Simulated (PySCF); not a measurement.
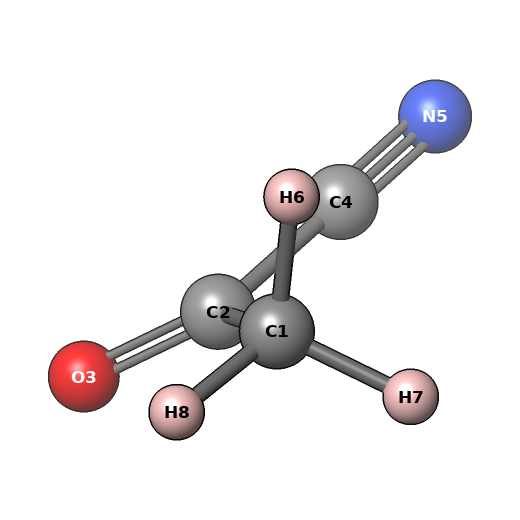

C2 lies behind C1. The molecule seen a little off the C1–C2 bond, C1 in front. Atoms fade into the background with distance from the viewer. The geometry was computed by an optimisation with PBE0-D3(BJ)/def2-SVP. No frequency run is at hand to confirm it as a minimum.

What is the torsion angle H6–C1–C2–O3? The sign is positive where the front bond must turn clockwise to cover the back bond.

Answer. −122°, anticlinal.

The PBE0-D3(BJ)/def2-SVP geometry optimisation behind this (8 atoms in its input) took 20 s on one thread of Arm Neoverse V2, with a peak memory of 0.35 GiB. The host was shared with other jobs.
